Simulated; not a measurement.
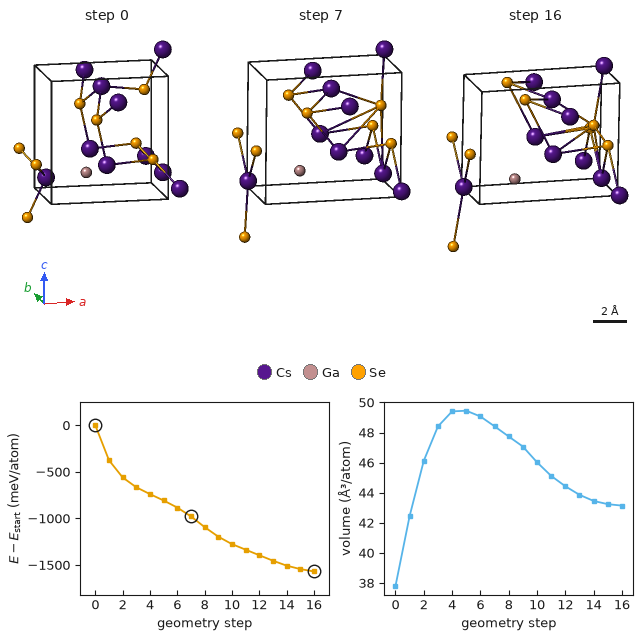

Frames of a relaxation of a crystal of Cs3GaSe3 (built on the Zn3PBr3-6 type type), marked on the history of the run. A ball-and-stick model of the cell of the calculation, seen slightly off an axis.

Method: DFT, PBEsol, plane waves, PAW. (plane-wave cutoff 420 eV; k-point mesh 4 × 6 × 4; occupations fermi dirac; smearing width 0.03 eV; no spin polarisation; cell and atoms relaxed; force threshold 0.01 eV/Å; at most 120 steps)

Question: What happens along the run?

Answer: The run was cut off at its time limit before the relaxation converged, so the last structure is only a point on the way. The atom that moves furthest relative to the cell is a Se atom (1.98 Å along −c). Largest moves by element: Se 1.98 Å, Cs 0.90 Å, Ga 0.60 Å. Cell: a 7.456 → 8.795 Å (+17.9 %), b 4.528 → 4.799 Å (+6.0 %), c 7.837 → 7.160 Å (−8.6 %), β 90.6° → 88.2°. Volume +14.1 %. Among the contacts that change: Cs–Se 5.481 → 3.430 Å, Se–Se 4.550 → 2.537 Å, Ga–Se 4.579 → 2.862 Å, Cs–Se 5.557 → 4.121 Å. New bonds form, among them: Cs–Se (4.97 → 4.08 Å), Cs–Se (5.18 → 4.17 Å), Cs–Se (5.48 → 3.43 Å), Cs–Se (5.56 → 4.12 Å). Among the angles between lasting bonds that change: Cs–Se–Cs 118.4° → 61.6°, Cs–Se–Cs 107.9° → 65.9°, Se–Cs–Se 105.2° → 136.0°. The space group stays Pm (No. 6). The energy falls by 1569 meV per atom in 16 geometry steps. Largest force component: 2 eV/Å at the start, 0.63 eV/Å at the end. Pressure: 10.91 GPa at the start and 0.11 GPa at the end. From step 0 to 7: a Se atom moves most (1.36 Å), volume +28.1 %, energy −977 meV per atom. From step 7 to 16: a Se atom moves most (1.37 Å), volume −10.9 %, energy −592 meV per atom.

Limits of the set-up: layers or molecules are held without a dispersion correction, so their spacing is unreliable.

Run time: the PBEsol relaxation behind this (7 atoms in its input) was stopped at its time limit after 5.8 min of wall time on 4 threads of Arm Neoverse V1, with a peak memory of 0.88 GiB. Command: `dft run input.yaml --threads 4 --pin off --max-ram 4608MiB --backend cpu --events-out ev --progress --plain --runs-dir out`. The host was shared with other jobs. The program was a development build.
